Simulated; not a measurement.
## Run report: NaTiO3, single-point calculation

System: NaTiO3 (P4/mmm, 10 atoms in the cell).
Method: DFT PBE, scalar-relativistic, plane waves, PAW, spin-polarised.

The structure was made by a generator, so it may or may not be a known phase. Figures and captions count atoms from 1; the log counts them from 0 in places.

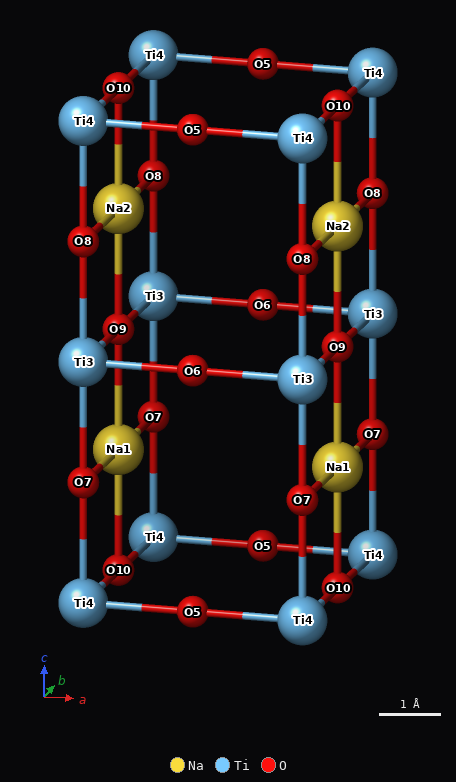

*The structure (ball-and-stick view of the cell of the calculation, seen slightly off an axis; atoms are numbered from 1 in the order of the input).*

Near neighbours in the crystal (not all of them lie inside the picture): Na has 4 O at 2.09 Å; Ti has 6 O at 1.90 to 2.09 Å; O has 2 Ti at 1.90 Å; O has 2 Na at 2.09 Å and 2 Ti at 2.09 Å.

### Input
```yaml
crystal:
  lattice:
    - [0.0, 0.0, 3.8010474466]
    - [4.1723181403, 0.0, 0.0]
    - [0.0, 8.3446362806, 0.0]
  atoms:
    - { symbol: Na, position: [0.0, 0.5, 0.25] }
    - { symbol: Na, position: [0.0, 0.5, 0.75] }
    - { symbol: Ti, position: [0.0, 0.0, 0.5] }
    - { symbol: Ti, position: [0.0, 0.0, 0.0] }
    - { symbol: O, position: [0.5, 0.0, 0.0], spin: -0.37 }
    - { symbol: O, position: [0.5, 0.0, 0.5], spin: -0.37 }
    - { symbol: O, position: [0.0, 0.0, 0.25], spin: -0.37 }
    - { symbol: O, position: [0.0, 0.0, 0.75], spin: -0.37 }
    - { symbol: O, position: [0.0, 0.5, 0.5], spin: -0.37 }
    - { symbol: O, position: [0.0, 0.5, 0.0], spin: -0.37 }
basis:
  ecutwfc: 420
kpoints:
  mp_grid: { grid: [6, 6, 4] }
hamiltonian:
  xc: pbe
scf:
  occupations: { method: gaussian, width: 0.2 }
  lower_state_search: "off"
output:
  forces: true
  stress: true
  eigenvalues: true
  populations: true
magnetization:
  spin_polarized: true
```

Run as:
```bash
dft run input.yaml --threads 1 --pin off --max-ram 2560MiB --backend cpu --events-out ev --progress --plain --runs-dir out
```

### Output
```
Engine: dft, x86_64-unknown-linux-gnu
Pseudopotentials: kind: paw
Pseudopotential: Na, paw, valence charge 9, recommended cutoff 420 eV (normal), Na.paw
Pseudopotential: Ti, paw, valence charge 12, recommended cutoff 420 eV (normal), Ti.paw
Pseudopotential: O, paw, valence charge 6, recommended cutoff 420 eV (normal), O.paw
Functional definition: PBE
  parameter kappa = 0.804
  parameter beta = 0.06672455060314922
  exchange = pbe_x(kappa = kappa, mu = beta*pi^2/3)
  correlation = pbe_c(beta = beta)
Crystal: 10 atoms, lattice volume = 132.339 Å³
Basis set: ecut = 420 eV, 2619 PW (Γ), exchange–correlation on 54×60×120 points (8 copies of the dense FFT grid, shifted against one another)
Bands: 51, of which v1, the nominal top of the filled ones, is band 39 counted from 1 (38 counted from 0)
Symmetry: 16 space group operations
Space group: P4/mmm (ITA 123), of the structure as read, at distance tolerance 5.1e-5 Å
Magnetic group: BNS 123.339 (UNI 999), of the structure as read, at distance tolerance 5.1e-5 Å
k-points: 48 of 144
Non-local potential: Na, projectors of the file, l = 0: 3, l = 1: 2, l = 2: 1
Non-local potential: Ti, projectors of the file, l = 0: 3, l = 1: 2, l = 2: 3, l = 3: 1
Non-local potential: O, projectors of the file, l = 0: 2, l = 1: 2, l = 2: 1
PAW form: soft (Blöchl's): semilocal exchange-correlation on the pseudo side does not see the compensation charge
PAW one-centre angular grid: Na, 110 points (default); XC on 64 Gauss nodes
PAW one-centre angular grid: Ti, 590 points (default); XC on 64 Gauss nodes
PAW one-centre angular grid: O, 110 points (default); XC on 64 Gauss nodes
Initial density: superposition of atomic densities (chi_scale 0.1, normalization cell, long waves kept (reshape's long-wave potential 0.01 eV rms))
Starting moments: Σ|m| = 2.22 μB on 6 of 10 sites
Initial wavefunctions: pseudopotential atomic-orbital guess
Functional: x = pbe(κ = 0.804, μ = 0.2195149727645171), c = pbe(β = 0.06672455060314922)
SCF iter   1: F=—  HF=-11383.657303 eV  |F-HF|=—  |Δ(HF+E_count)|=         —  Δρ=4.89e-2 (↑4.89e-2 ↓3.49e-2)  dr2=8.80e0  dr2_m=2.02e-1  M=-1.527 μB ∫|m|=1.935 μB  β_m=0.30  ethr=3.10e-3  ⟨swp⟩=5.8  Hψ=18260  notcnv=0
preconditioner: auto → Kerker (q_TF=auto, 2.498 Å⁻¹)  [metal: Δε(μ)=0.007 eV  Ē_g=9.690 eV  σ=0.200 eV  W_gap=0.02  n_scr=38 (ndim 8)  ℏωp=21.9 eV  f_vac=0.040  D(μ)=5.82/eV (n_scr^D=54)]
spin=Collinear: Kerker preconditioning applied to the charge; magnetization (m = ρ↑ − ρ↓) channel mixes plain (no charge-response kernel on spin).
SCF iter   2: F=—  HF=-11382.389186 eV  |F-HF|=—  |Δ(HF+E_count)|=    1.27e0  Δρ=2.97e-2 (↑2.97e-2 ↓2.28e-2)  dr2=3.25e0  dr2_m=9.55e-2  M=-1.532 μB ∫|m|=1.934 μB  β_m=0.30  ethr=3.10e-3  ⟨swp⟩=2.0  Hψ=9260  notcnv=0  defer=293
SCF iter   3: F=—  HF=-11381.734621 eV  |F-HF|=—  |Δ(HF+E_count)|=   6.55e-1  Δρ=1.85e-2 (↑1.85e-2 ↓1.33e-2)  dr2=1.58e0  dr2_m=6.20e-2  M=-1.634 μB ∫|m|=2.033 μB  β_m=0.30  ethr=3.10e-3  ⟨swp⟩=2.0  Hψ=8285  notcnv=0  defer=299
SCF iter   4: F=—  HF=-11381.254689 eV  |F-HF|=—  |Δ(HF+E_count)|=   4.80e-1  Δρ=1.13e-2 (↑9.22e-3 ↓1.13e-2)  dr2=3.31e-1  dr2_m=4.75e-2  M=-1.751 μB ∫|m|=2.143 μB  β_m=1.00  ethr=2.02e-3  ⟨swp⟩=2.0  Hψ=9050  notcnv=0  defer=305
SCF iter   5: F=—  HF=-11381.226470 eV  |F-HF|=—  |Δ(HF+E_count)|=   2.82e-2  Δρ=5.47e-3 (↑4.62e-3 ↓5.47e-3)  dr2=5.91e-2  dr2_m=1.53e-2  M=-1.922 μB ∫|m|=2.347 μB  β_m=1.00  ethr=4.24e-4  ⟨swp⟩=2.0  Hψ=7244  notcnv=0  defer=320
SCF iter   6: F=—  HF=-11381.247382 eV  |F-HF|=—  |Δ(HF+E_count)|=   2.09e-2  Δρ=3.48e-3 (↑2.96e-3 ↓3.48e-3)  dr2=2.42e-2  dr2_m=2.98e-3  M=-1.973 μB ∫|m|=2.440 μB  β_m=1.00  ethr=7.57e-5  ⟨swp⟩=2.5  Hψ=7161  notcnv=0  defer=320
SCF iter   7: F=—  HF=-11381.270409 eV  |F-HF|=—  |Δ(HF+E_count)|=   2.30e-2  Δρ=1.78e-3 (↑1.73e-3 ↓1.78e-3)  dr2=9.13e-3  dr2_m=4.27e-4  M=-1.984 μB ∫|m|=2.477 μB  β_m=0.30  ethr=3.10e-5  ⟨swp⟩=2.0  Hψ=7540  notcnv=0  defer=320
Mixer restart at iter 7: flushing history
spin-set hold released at iteration 7 (site moments contracting): the magnetisation degrees of freedom join the quasi-Newton model from the next iteration; the mixer history was flushed
SCF iter   8: F=—  HF=-11381.279711 eV  |F-HF|=—  |Δ(HF+E_count)|=   9.30e-3  Δρ=1.37e-3 (↑1.34e-3 ↓1.37e-3)  dr2=6.49e-3  dr2_m=4.28e-4  M=-1.988 μB ∫|m|=2.488 μB  β_m=0.65  ethr=1.17e-5  ⟨swp⟩=2.0  Hψ=5125  notcnv=0  defer=320
SCF iter   9: F=—  HF=-11381.296366 eV  |F-HF|=—  |Δ(HF+E_count)|=   1.67e-2  Δρ=8.77e-4 (↑8.77e-4 ↓6.20e-4)  dr2=2.95e-3  dr2_m=1.34e-4  M=-1.993 μB ∫|m|=2.518 μB  β_m=0.68  ethr=8.32e-6  ⟨swp⟩=2.0  Hψ=8132  notcnv=0  defer=320
SCF iter  10: F=—  HF=-11381.298274 eV  |F-HF|=—  |Δ(HF+E_count)|=   1.91e-3  Δρ=5.72e-4 (↑5.72e-4 ↓3.77e-4)  dr2=1.43e-3  dr2_m=5.17e-5  M=-1.995 μB ∫|m|=2.525 μB  β_m=0.67  ethr=3.78e-6  ⟨swp⟩=2.0  Hψ=6599  notcnv=0  defer=320
SCF iter  11: F=—  HF=-11381.298945 eV  |F-HF|=—  |Δ(HF+E_count)|=   6.71e-4  Δρ=1.72e-4 (↑1.72e-4 ↓1.43e-4)  dr2=3.03e-4  dr2_m=1.84e-6  M=-1.995 μB ∫|m|=2.529 μB  β_m=0.84  ethr=1.83e-6  ⟨swp⟩=2.0  Hψ=5919  notcnv=0  defer=320
SCF iter  12: F=—  HF=-11381.299287 eV  |F-HF|=—  |Δ(HF+E_count)|=   3.42e-4  Δρ=5.77e-4 (↑5.77e-4 ↓1.67e-4)  dr2=7.63e-4  dr2_m=6.40e-5  M=-1.995 μB ∫|m|=2.529 μB  β_m=0.60  ethr=3.89e-7  ⟨swp⟩=2.0  Hψ=6466  notcnv=0  defer=320  recentre
SCF iter  13: F=—  HF=-11381.299260 eV  |F-HF|=—  |Δ(HF+E_count)|=   2.71e-5  Δρ=9.08e-5 (↑9.08e-5 ↓6.12e-5)  dr2=2.79e-5  dr2_m=3.68e-6  M=-1.995 μB ∫|m|=2.530 μB  β_m=0.80  ethr=3.89e-7  ⟨swp⟩=2.0  Hψ=6110  notcnv=0  defer=320
SCF iter  14: F=—  HF=-11381.298219 eV  |F-HF|=—  |Δ(HF+E_count)|=   1.04e-3  Δρ=3.26e-5 (↑3.26e-5 ↓3.20e-5)  dr2=5.01e-6  dr2_m=1.03e-7  M=-1.995 μB ∫|m|=2.529 μB  β_m=0.82  ethr=3.58e-8  ⟨swp⟩=2.0  Hψ=8388  notcnv=0  defer=320
SCF iter  15: F=—  HF=-11381.298220 eV  |F-HF|=—  |Δ(HF+E_count)|=   1.51e-6  Δρ=2.27e-5 (↑2.27e-5 ↓1.58e-5)  dr2=1.74e-6  dr2_m=3.50e-8  M=-1.995 μB ∫|m|=2.528 μB  β_m=0.85  ethr=6.42e-9  ⟨swp⟩=2.1  Hψ=6064  notcnv=0  defer=320
SCF iter  16: F=—  HF=-11381.298221 eV  |F-HF|=—  |Δ(HF+E_count)|=   9.94e-7  Δρ=5.23e-6 (↑5.23e-6 ↓4.71e-6)  dr2=1.73e-7  dr2_m=2.71e-9  M=-1.995 μB ∫|m|=2.528 μB  β_m=0.87  ethr=2.24e-9  ⟨swp⟩=2.0  Hψ=6099  notcnv=0  defer=320
SCF iter  17: F=-11381.298222 eV  HF=-11381.298222 eV  |F-HF|=4.88e-8  |Δ(HF+E_count)|=   2.47e-7  Δρ=3.00e-6 (↑3.00e-6 ↓2.43e-6)  dr2=5.03e-8  dr2_m=1.51e-9  M=-1.995 μB ∫|m|=2.528 μB  ethr=1.28e-10  ⟨swp⟩=9.7  Hψ=16485  notcnv=0
SCF 1 converged in 17 iterations: F = -11381.298222 eV  dr2 = 5.03e-8
  greatest PAW one-centre occupation: 1.000 electrons in one spin orbital (limit 2), on the Na atom at site 1 (counted from 0), in its partial waves of l = 1
```

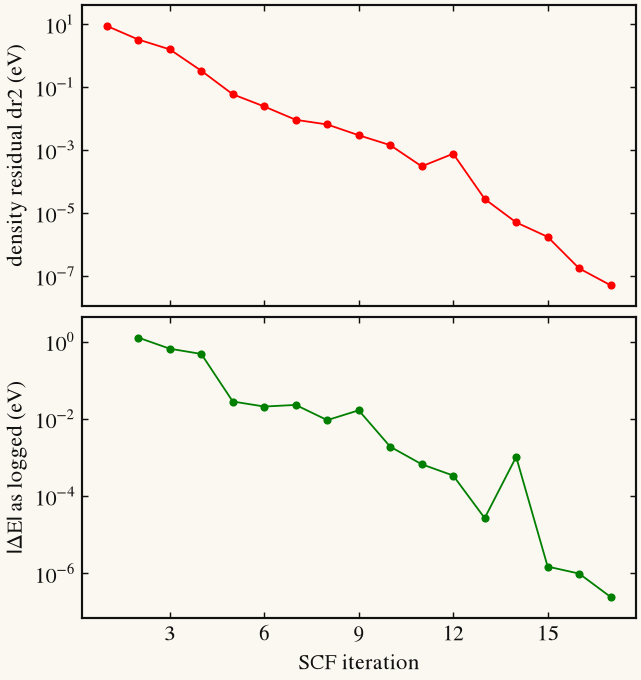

*Convergence of the self-consistent field: density residual dr2 and size of the energy change against the SCF iteration.*

The residual comes down, with one marked jump up, by a factor of about 2.5, at step 12.

```
SCF converged after 17 iterations
Magnetization: -1.9947 μB (38.0026 up, 39.9974 down)
Absolute magnetization: 2.5282 μB (∫|ρ↑−ρ↓|, with the PAW one-centre terms)
Spin contamination: 0.0273 ħ² per cell (⟨S²⟩ above its minimum at these occupations)
Per-site moments (μB) at R_I (Å): [(0.0007161717789772248, 0.860540616436875), (0.0007161717789772248, 0.860540616436875), (0.0784899525862363, 0.78396603586125), (0.0784899525862363, 0.78396603586125), (-0.3411305786481841, 0.78396603586125), (-0.3411305786481841, 0.78396603586125), (-0.3309262117445955, 0.860540616436875), (-0.3309262117445955, 0.860540616436875), (-0.32531938914223996, 0.860540616436875), (-0.32531938914223996, 0.860540616436875)]
Free energy (F): -11381.298222 eV
Harris-Foulkes:  -11381.298222 eV  (|F-HF|=4.88e-8)
Internal energy: -11381.200016 eV  (E = F + TS)
E sigma→0 (E₀):  -11381.249119 eV
Entropy (-TS):   -0.098206 eV (-9.821 meV/atom)
Fermi energy:    4.282174 eV
--- Per-component energies (eV) ---
  E_band       = -984.594149
  E_kinetic    = 1825.714238
  E_local      = -7300.546607  (includes V_loc(G=0)·N_el)
  E_nonlocal   = 526.857690
  E_hartree    = 2746.372741
  E_xc         = -714.872033
  E_vxc        = -907.650592  (∫ρ·V_xc dr)
  E_paw        = -3561.297039  (= ΣΔE_a)
  E_vpaw       = -621.730335  (= ΣTr[D̂ρ^β])
  E_aug_tail   = 0.014781  (compensation charges beyond the density's cutoff)
  E_ewald      = -4903.443788
  E_smearing   = -0.098206  (= −TS)
  E_closure    = 0.000000  (closes the sum)
  Σ components = -11381.298222   (vs F -11381.298222, Δ=0.00e0)
--- Forces (eV/Å), atoms counted from 1 ---
  atom   1  Na     0.00000000     0.00000000     0.00000000
  atom   2  Na     0.00000000     0.00000000     0.00000000
  atom   3  Ti    -0.00000000     0.00000000     0.00000000
  atom   4  Ti    -0.00000000     0.00000000     0.00000000
  atom   5  O      0.00000000     0.00000000    -0.00000000
  atom   6  O      0.00000000     0.00000000     0.00000000
  atom   7  O      0.00000000     0.00000000     0.00000000
  atom   8  O      0.00000000     0.00000000     0.00000000
  atom   9  O      0.00000000     0.00000000    -0.00000000
  atom  10  O      0.00000000     0.00000000    -0.00000000
  max |Σ_I F_I| component: 4.00e-29 eV/Å
--- Stress (GPa, compression-positive) ---
        0.042880       0.000000       0.000000
        0.000000       0.043154       0.000000
        0.000000       0.000000       0.046815
  P = ⅓ Tr σ = 0.0443 GPa (0.443 kbar)
--- Band table (eV; the first three rows and the last of 96) ---
  k-point 0 ↑: bands = ["-52.3309", "-52.3305", "-44.0810", "-44.0807", "-28.5584", "-28.5574", "-28.5531", "-28.5267", "-28.5243", "-28.5229", "-16.2200", "-16.0706", "-16.0691", "-16.0594", "-16.0578", "-16.0569", "-12.4406", "-12.2275", "-11.5829", "-11.4056", "-11.2897", "-11.2281", "0.8116", "1.8251", "1.8304", "2.1237", "2.3198", "2.5213", "2.5929", "2.7425", "3.2549", "3.5595", "3.8181", "3.8275", "4.1493", "4.1686", "4.1745", "4.3836", "4.3996", "4.4287", "6.2079", "6.4149", "6.4170", "6.4413", "7.5076", "7.7018", "7.8113", "8.1818", "8.3742", "10.0520", "10.1062"]
  k-point 1 ↑: bands = ["-52.3309", "-52.3306", "-44.0809", "-44.0808", "-28.5582", "-28.5576", "-28.5492", "-28.5306", "-28.5241", "-28.5231", "-16.1973", "-16.0821", "-16.0703", "-16.0693", "-16.0592", "-16.0580", "-12.4043", "-12.2534", "-11.5529", "-11.3729", "-11.3558", "-11.2376", "0.9739", "1.6935", "1.8562", "2.0478", "2.3442", "2.5238", "2.6712", "2.9067", "3.4169", "3.6042", "3.6420", "3.6885", "3.8922", "4.1494", "4.1599", "4.1880", "4.4019", "4.4141", "6.4205", "6.4377", "6.4412", "6.6578", "7.3430", "7.5452", "8.0127", "8.1717", "8.6101", "9.8488", "10.2983"]
  k-point 2 ↑: bands = ["-52.3307", "-52.3307", "-44.0809", "-44.0809", "-28.5579", "-28.5579", "-28.5399", "-28.5399", "-28.5236", "-28.5236", "-16.1410", "-16.1410", "-16.0698", "-16.0698", "-16.0586", "-16.0586", "-12.3235", "-12.3235", "-11.4680", "-11.4680", "-11.2982", "-11.2982", "1.3495", "1.3495", "1.9325", "1.9325", "2.4160", "2.4160", "3.1124", "3.1124", "3.2633", "3.2633", "3.7168", "3.7168", "3.7812", "3.7812", "4.1508", "4.1508", "4.4075", "4.4075", "6.4291", "6.4291", "6.9220", "6.9220", "7.1380", "7.1380", "8.1345", "8.1345", "9.2877", "9.2877", "10.8530"]
  k-point 47 ↓: bands = ["-52.2169", "-52.2169", "-44.0786", "-44.0786", "-28.5266", "-28.5266", "-28.4427", "-28.4427", "-28.4303", "-28.4303", "-16.2258", "-16.2258", "-16.1345", "-16.1345", "-16.0831", "-16.0831", "-11.8793", "-11.8793", "-11.6619", "-11.6619", "-11.6267", "-11.6267", "-0.3197", "-0.3197", "0.4868", "0.4868", "0.6629", "0.6629", "0.9329", "0.9329", "1.5199", "1.5199", "1.6087", "1.6087", "3.4651", "3.4651", "3.5601", "3.5601", "3.9998", "3.9998", "7.7954", "7.7954", "8.4926", "8.4926", "8.6651", "8.6651", "10.0052", "10.0052", "12.1281", "12.1281", "12.3327"]
--- Löwdin populations: 10 sites ---
  site symbol       q [e]    m [muB]
     0     Na      8.2359     0.0053
     1     Na      8.2359     0.0053
     2     Ti     10.6540     0.1584
     3     Ti     10.6540     0.1584
     4      O      6.5315    -0.3984
     5      O      6.5315    -0.3984
     6      O      6.7293    -0.3892
     7      O      6.7293    -0.3892
     8      O      6.7321    -0.3821
     9      O      6.7321    -0.3821
  spilling = 0.003006 (of n_electrons = 78.000000)
```

### File populations.tsv
```
# site	symbol	l	j	q_up	q_dn
# orbitals = lowdin
# n_electrons = 78.000000
# spilling = 0.003006
0	Na	0_2S	-	0.992749	0.992735
0	Na	0_3S	-	0.129746	0.124318
0	Na	1_2P	-	2.998106	2.998250
1	Na	0_2S	-	0.992749	0.992735
1	Na	0_3S	-	0.129746	0.124318
1	Na	1_2P	-	2.998106	2.998250
2	Ti	0_3S	-	0.956933	0.957292
2	Ti	0_4S	-	0.220806	0.212526
2	Ti	1_3P	-	2.993922	2.994402
2	Ti	2_3D	-	1.234512	1.083564
3	Ti	0_3S	-	0.956933	0.957292
3	Ti	0_4S	-	0.220806	0.212526
3	Ti	1_3P	-	2.993922	2.994402
3	Ti	2_3D	-	1.234512	1.083564
4	O	0_2S	-	0.897664	0.902190
4	O	1_2P	-	2.168904	2.562741
5	O	0_2S	-	0.897664	0.902190
5	O	1_2P	-	2.168904	2.562741
6	O	0_2S	-	0.906758	0.910709
6	O	1_2P	-	2.263310	2.648526
7	O	0_2S	-	0.906758	0.910709
7	O	1_2P	-	2.263310	2.648526
8	O	0_2S	-	0.906703	0.910593
8	O	1_2P	-	2.268279	2.646535
9	O	0_2S	-	0.906703	0.910593
9	O	1_2P	-	2.268279	2.646535
```

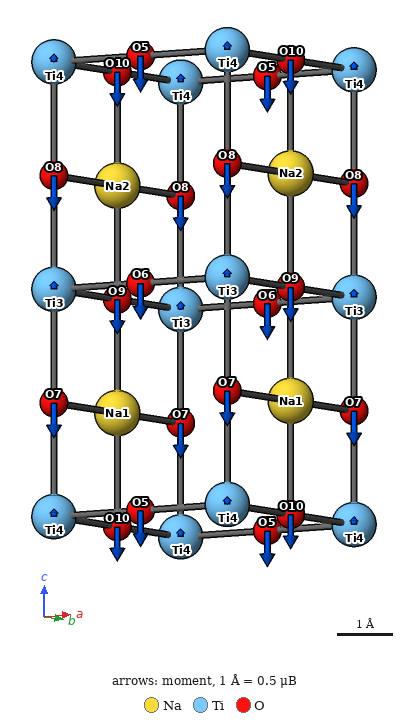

*Magnetic moments of the sites as blue arrows (ball-and-stick view of the cell of the calculation, seen at an oblique angle; atoms are numbered from 1 in the order of the input); small moments hardly show. The run is collinear, so the axis drawn is arbitrary.*

Site moments: O5, O6 (−0.34 μB); O7, O8, O9, O10 (−0.33 μB); Ti3, Ti4 (0.08 μB). They are counted near the atoms and needn't add up to the moment of the cell.

### Key numbers

- outcome: converged
- space group (tolerance 0.01 Å): P4/mmm (123)
- electrons treated: 78
- free energy: −11381.2982 eV
- Fermi energy: 4.282 eV
- gap on the k-point mesh: none (metallic)
- net moment of the cell: −1.99 μB
- integrated absolute moment: 2.53 μB
- pressure: 0.04 GPa
- largest force (length of the vector): under 0.001 eV/Å
- hardware: 1 thread of AMD EPYC (Zen 5), 192 GiB of memory available, shared host
- wall time: 24 s
- peak memory: 0.72 GiB
